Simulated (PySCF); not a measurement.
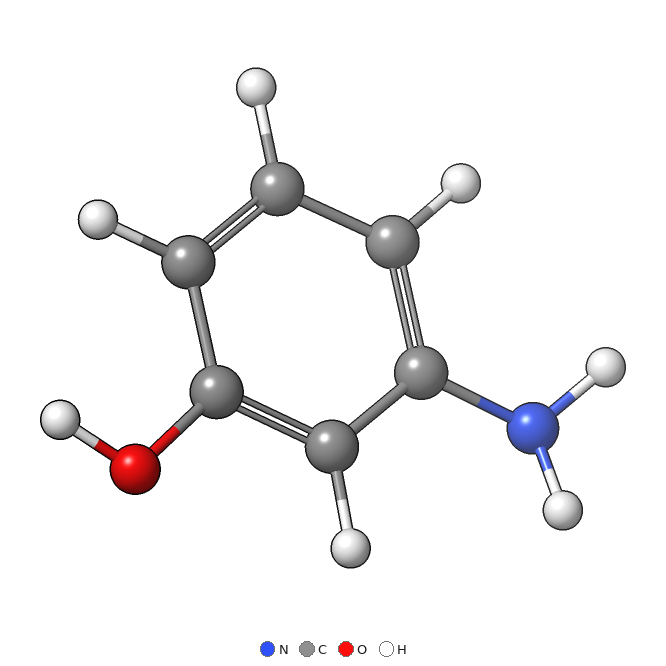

A ball-and-stick model of a molecule. Multiple sticks mark multiple bonds (one Kekulé form).

The geometry was computed by an optimisation with PBE0-D3(BJ)/def2-SVP. No frequency run is at hand to confirm it as a minimum.

Question: Which formula does it have?

Answer: C₆H₇NO, 15 atoms: 6 carbon, 7 hydrogen, 1 nitrogen and 1 oxygen.

Question: Name some functional groups or characteristic bonds that it holds.

Answer: Among them: phenol.

Question: Describe its rings.

Answer: Independent rings (smallest set): 1 of 6 members, 1 of them aromatic.

Question: Count the bonded pairs by element.

Answer: 6 C–C, 4 C–H, 2 N–H, 1 C–N, 1 C–O, 1 O–H.

The PBE0-D3(BJ)/def2-SVP geometry optimisation behind this (15 atoms in its input) took 82 s (wall time) on one thread (processor not recorded).
